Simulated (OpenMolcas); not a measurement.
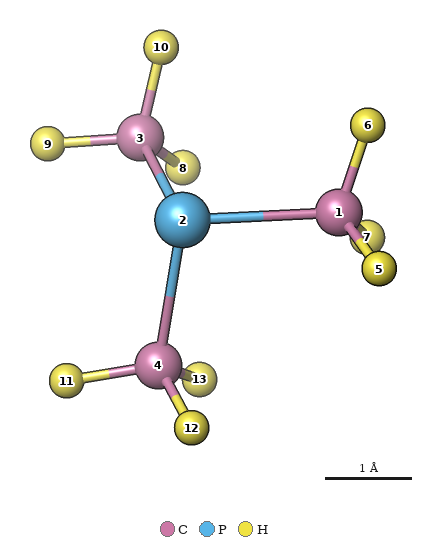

**Figure 1.** The input geometry (ball-and-stick view, seen at a tilt; atoms are numbered from 1 in the order of the input). Bond lengths as drawn: C–H 1.09 Å and C–P 1.84 Å.

## Excited-state calculation of C3H9P (part 1 of 3)

C3H9P, computed with RASSCF/ANO-XS-VDZ, DKH2 (OpenMolcas 26.06).

The geometry comes from this level: PBE0-D4/def2-TZVP.

### The input
```
* C3H9P RASSCF
&gateway
coord
13
bohr
C     -0.95958403     2.69219832    -1.09611674
P      1.21637891    -0.01381390    -1.24264611
C      2.24847173    -0.08936515     2.07516495
C     -1.09874346    -2.60498746    -1.17329316
H     -1.98254947     2.85206915    -2.88152998
H      0.12007320     4.43189909    -0.83620381
H     -2.32734890     2.51730417     0.44510609
H      0.65548930    -0.06487430     3.39370246
H      3.36667937    -1.79130919     2.41085590
H      3.45749961     1.53880398     2.45860928
H     -0.11194738    -4.40629330    -0.96999642
H     -2.13072290    -2.65563212    -2.95995362
H     -2.45369599    -2.40599930     0.37630116
basis
ANO-XS-VDZ
group
NoSym
ricd
&seward
relativistic
R02E00
&rasscf
fileorb
$CurrDir/step2.RasOrb
spin
1
nactel
4 2 2
inactive
19
ras1
2
ras2
0
ras3
2
ciroot
6 6 1
orblisting
Nothing
```

Hardware: 1 thread of Intel Xeon @ 2.50GHz (Skylake/Cascade Lake), 160 GiB of memory available, shared host.

Run as:
```bash
export MOLCAS_MEM=1860
pymolcas step6.input > step6.log
```

### What the program printed
```
--- Start Module: gateway ---

                                              &GATEWAY

                       available to each process: 1.9 GB of memory, 1 thread

++    Symmetry information:
      ---------------------

                    Character Table for C1

                             E
                    a        1  x, y, xy, Rz, z, xz, Ry, yz, Rx, I
--

++    Basis set information:
      ----------------------

      Basis set label: C.ANO-XS...3S2P.

      Electronic valence basis set:
      ------------------
      Associated Effective Charge   6.000000 au
      Associated Actual Charge      6.000000 au
      Nuclear Model: Finite nucleus - Gaussian distribution
        Gaussian exponent, Xi/bohr**(-2):  6.80775E+08

      Shell  nPrim  nBasis  Cartesian Spherical Contaminant
         s       8       3        X
         p       4       2        X

      Basis set label: P.ANO-XS...4S3P.

      Electronic valence basis set:
      ------------------
      Associated Effective Charge  15.000000 au
      Associated Actual Charge     15.000000 au
      Nuclear Model: Finite nucleus - Gaussian distribution
        Gaussian exponent, Xi/bohr**(-2):  4.11175E+08

      Shell  nPrim  nBasis  Cartesian Spherical Contaminant
         s      11       4        X
         p       7       3        X

      Basis set label: C.ANO-XS...3S2P.

      Electronic valence basis set:
      ------------------
      Associated Effective Charge   6.000000 au
      Associated Actual Charge      6.000000 au
      Nuclear Model: Finite nucleus - Gaussian distribution
        Gaussian exponent, Xi/bohr**(-2):  6.80775E+08

      Shell  nPrim  nBasis  Cartesian Spherical Contaminant
         s       8       3        X
         p       4       2        X

      Basis set label: H.ANO-XS...2S.

      Electronic valence basis set:
      ------------------
      Associated Effective Charge   1.000000 au
      Associated Actual Charge      1.000000 au
      Nuclear Model: Finite nucleus - Gaussian distribution
        Gaussian exponent, Xi/bohr**(-2):  2.12482E+09

      Shell  nPrim  nBasis  Cartesian Spherical Contaminant
         s       4       2        X
--

++    Molecular structure info:
      -------------------------

                    ************************************************
                    **** Cartesian Coordinates / bohr, angstrom ****
                    ************************************************

     Center  Label                x              y              z                     x              y              z
        1      C1              -0.959584       2.692198      -1.096117             -0.507790       1.424650      -0.580040
        2      P2               1.216379      -0.013814      -1.242646              0.643680      -0.007310      -0.657580
        3      C3               2.248472      -0.089365       2.075165              1.189840      -0.047290       1.098130
        4      C4              -1.098743      -2.604987      -1.173293             -0.581430      -1.378500      -0.620880
        5      H5              -1.982549       2.852069      -2.881530             -1.049120       1.509250      -1.524840
        6      H6               0.120073       4.431899      -0.836204              0.063540       2.345260      -0.442500
        7      H7              -2.327349       2.517304       0.445106             -1.231580       1.332100       0.235540
        8      H8               0.655489      -0.064874       3.393702              0.346870      -0.034330       1.795870
        9      H9               3.366679      -1.791309       2.410856              1.781570      -0.947920       1.275770
       10      H10              3.457500       1.538804       2.458609              1.829630       0.814300       1.301040
       11      H11             -0.111947      -4.406293      -0.969996             -0.059240      -2.331710      -0.513300
       12      H12             -2.130723      -2.655632      -2.959954             -1.127530      -1.405300      -1.566340
       13      H13             -2.453696      -2.405999       0.376301             -1.298440      -1.273200       0.199130

                    ***************************************
                    *    InterNuclear Distances / bohr    *
                    ***************************************

               1 C1            2 P2            3 C3            4 C4            5 H5            6 H6
    1 C1       0.000000
    2 P2       3.475455        0.000000
    3 C3       5.299599        3.475456        0.000000
    4 C4       5.299575        3.475454        5.299499        0.000000
    5 H5       2.063908        4.596996        7.149993        5.786074        0.000000
    6 H6       2.063922        4.596895        5.783423        7.149609        3.331703        0.000000
    7 H7       2.068027        4.670447        5.512708        5.510586        3.361170        3.361146
    8 H8       5.510752        4.670432        2.068027        5.512437        7.405832        6.196753
    9 H9       7.149633        4.596886        2.063902        5.783442        8.842203        7.733833
   10 H10      5.785933        4.597014        2.063907        7.149900        7.735366        5.510373
   11 H11      7.150033        4.597028        5.786230        2.063928        7.735434        8.842250
   12 H12      5.783143        4.596895        7.149510        2.063905        5.510252        7.733660
   13 H13      5.512894        4.670438        5.510292        2.068027        6.203445        7.406167

               7 H7            8 H8            9 H9           10 H10          11 H11          12 H12
    7 H7       0.000000
    8 H8       4.925362        0.000000
    9 H9       7.406097        3.361118        0.000000
   10 H10      6.202913        3.361167        3.331694        0.000000
   11 H11      7.405857        6.203124        5.510821        7.735662        0.000000
   12 H12      6.196157        7.405670        7.733956        8.842078        3.331696        0.000000
   13 H13      4.925405        4.924694        6.196291        7.405384        3.361172        3.361134

              13 H13
   13 H13      0.000000

                    *******************************************
                    *    InterNuclear Distances / angstrom    *
                    *******************************************

               1 C1            2 P2            3 C3            4 C4            5 H5            6 H6
    1 C1       0.000000
    2 P2       1.839132        0.000000
    3 C3       2.804427        1.839132        0.000000
    4 C4       2.804414        1.839131        2.804374        0.000000
    5 H5       1.092173        2.432625        3.783613        3.061859        0.000000
    6 H6       1.092180        2.432572        3.060456        3.783410        1.763061        0.000000
    7 H7       1.094353        2.471494        2.917200        2.916077        1.778654        1.778642
    8 H8       2.916164        2.471486        1.094353        2.917056        3.918998        3.279180
    9 H9       3.783423        2.432567        1.092170        3.060466        4.679092        4.092568
   10 H10      3.061784        2.432635        1.092173        3.783564        4.093379        2.915964
   11 H11      3.783635        2.432642        3.061941        1.092184        4.093415        4.679117
   12 H12      3.060308        2.432572        3.783358        1.092171        2.915900        4.092477
   13 H13      2.917298        2.471489        2.915921        1.094353        3.282722        3.919175

               7 H7            8 H8            9 H9           10 H10          11 H11          12 H12
    7 H7       0.000000
    8 H8       2.606389        0.000000
    9 H9       3.919138        1.778627        0.000000
   10 H10      3.282440        1.778653        1.763056        0.000000
   11 H11      3.919011        3.282552        2.916201        4.093536        0.000000
   12 H12      3.278865        3.918912        4.092633        4.679026        1.763058        0.000000
   13 H13      2.606412        2.606036        3.278936        3.918760        1.778656        1.778636

              13 H13
   13 H13      0.000000

                    **************************************
                    *    Valence Bond Angles / degree    *
                    **************************************
                          Atom centers                 Phi
                      5 H5       1 C1       6 H6       107.63
                      5 H5       1 C1       7 H7       108.87
                      6 H6       1 C1       7 H7       108.87
                      8 H8       3 C3       9 H9       108.87
                      8 H8       3 C3      10 H10      108.87
                      9 H9       3 C3      10 H10      107.63
                     11 H11      4 C4      12 H12      107.63
                     11 H11      4 C4      13 H13      108.87
                     12 H12      4 C4      13 H13      108.87
--

            Nuclear Potential Energy            177.94867253 au

--- Stop Module: gateway /rc=_RC_ALL_IS_WELL_ ---

--- Start Module: seward ---

                                              &SEWARD

                       available to each process: 1.9 GB of memory, 1 thread

               SEWARD will generate:
                  Multipole Moment integrals up to order  2
                  Kinetic Energy integrals
                  Nuclear Attraction integrals (finite nuclei - Gaussian type)
                  One-Electron Hamiltonian integrals
                  Velocity integrals
                  Relativistic Douglas-Kroll-Hess integrals:
                    - Parametrization         : EXP
                    - DKH order of Hamiltonian: 2
                    - DKH order of Properties : 0
                         - multipole moment operators
                         - electric potential operators
                         - contact operators
                  Orbital angular momentum around (  0.5068  -0.0058  -0.5178 )
                  Velocity quadrupole around (  0.5068  -0.0058  -0.5178 )
                  RI decomposed two-electron repulsion integrals stored Cholesky style
                   - acCD auxiliary basis
                   - CD Threshold:   1.00E-04

                   Integrals are discarded if absolute value <: 1.00E-14
                   Integral cutoff threshold is set to       <: 1.00E-16

            Nuclear Potential Energy            177.94867253 au

      Basis set specifications :
      Symmetry species         a
      Basis functions           58

--- Stop Module: seward /rc=_RC_ALL_IS_WELL_ ---

--- Start Module: rasscf ---

                                              &RASSCF

                       available to each process: 1.9 GB of memory, 1 thread

      Header of the ONEINT file:
      --------------------------

      OrdInt status: non-squared

      Cartesian coordinates in angstrom:
      -----------------------------------------------------
      No.  Label        X            Y            Z
      -----------------------------------------------------
       1   C1        -0.50779000   1.42465000  -0.58004000
       2   P2         0.64368000  -0.00731000  -0.65758000
       3   C3         1.18984000  -0.04729000   1.09813000
       4   C4        -0.58143000  -1.37850000  -0.62088000
       5   H5        -1.04912000   1.50925000  -1.52484000
       6   H6         0.06354000   2.34526000  -0.44250000
       7   H7        -1.23158000   1.33210000   0.23554000
       8   H8         0.34687000  -0.03433000   1.79587000
       9   H9         1.78157000  -0.94792000   1.27577000
      10   H10        1.82963000   0.81430000   1.30104000
      11   H11       -0.05924000  -2.33171000  -0.51330000
      12   H12       -1.12753000  -1.40530000  -1.56634000
      13   H13       -1.29844000  -1.27320000   0.19913000
      -----------------------------------------------------
      Nuclear repulsion energy =  177.94867253

++    Wave function specifications:
      -----------------------------

      Number of closed shell electrons          38
      Number of electrons in active shells       4
      Max number of holes in RAS1 space          2
      Max nr of electrons in RAS3 space          2
      Number of inactive orbitals               19
      Number of active orbitals                  4
      Number of secondary orbitals              35
      Spin quantum number                      0.0
      State symmetry                             1
--

++    Orbital specifications:
      -----------------------

      Symmetry species                           1
                                                 a
      Frozen orbitals                            0
      Inactive orbitals                         19
      Active orbitals                            4
      RAS1 orbitals                              2
      RAS2 orbitals                              0
      RAS3 orbitals                              2
      Secondary orbitals                        35
      Deleted orbitals                           0
      Number of basis functions                 58
--

++    CI expansion specifications:
      ----------------------------

      Number of CSFs                            15
      Number of spin combinations               16
      Number of determinants                    27
      Number of root(s) required                 6
      Root chosen for geometry opt.              6
      CI roots used                              1     2     3     4     5     6
      weights                                0.167 0.167 0.167 0.167 0.167 0.167
      highest root included in the CI            6
      max. size of the explicit Hamiltonian     15
--

++    Optimization specifications:
      ----------------------------

      RASSCF algorithm: LK RI/DF
      Maximum number of macro iterations       200
      Maximum number of SX iterations          100
      Threshold for RASSCF energy            1.000E-08
      Threshold for max MO rotation          1.000E-01
      Threshold for max BLB element          1.000E-04
      Level shift parameter                  5.000E-01
      Make Quasi-Newton update
--

      The MO-coefficients are taken from the file:
      step2.RasOrb
      Title: RASSCF average (pseudo-natural) orbitals

      Total molecular charge    0.00
```

Run time: the OpenMolcas run behind this (13 atoms in its input) took 8.1 s of wall time on one thread of Intel Xeon Platinum 8259CL (Skylake/Cascade Lake). The machine was shared with other jobs, which can slow a run.
